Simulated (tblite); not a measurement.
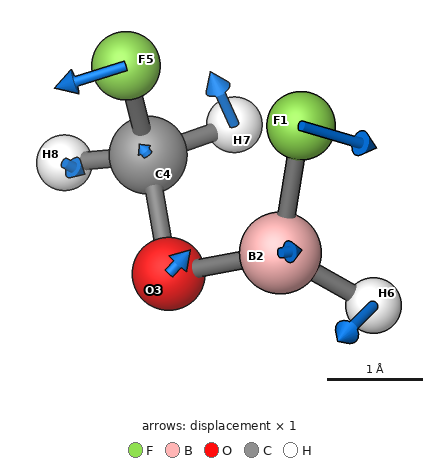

A relaxation of CH3BF2O. The starting structure is drawn; blue arrows show the displacements, at their true length. The two geometries are superimposed by the best rigid fit.

Style: ball-and-stick. Shown from a free direction.

Level of theory: tblite, GFN2-xTB geometry optimisation, gas phase. 

What did the optimiser do to the structure, and how much energy did it gain?

Answer. Over 68 geometry steps the energy falls by 35.4 kcal/mol. The largest move after the best rigid fit is that of F1, 1.08 Å. By element the largest moves are F 1.08 Å, H 0.90 Å, O 0.36 Å, B 0.30 Å, C 0.16 Å. Near-neighbour distances that change, for instance: B2–O3 1.462 → 1.332 Å, F1–B2 1.435 → 1.328 Å, O3–C4 1.415 → 1.386 Å, C4–H7 1.122 → 1.099 Å. Bond angles that change, for instance: B2–O3–C4 104.2° → 124.6°, F1–B2–H6 114.2° → 119.7°, O3–B2–H6 114.9° → 119.7°. Among other motions, groups turn about O3–C4 by about 35°. The run took 0.22 s on 1 thread of Arm Neoverse V1 (shared host).
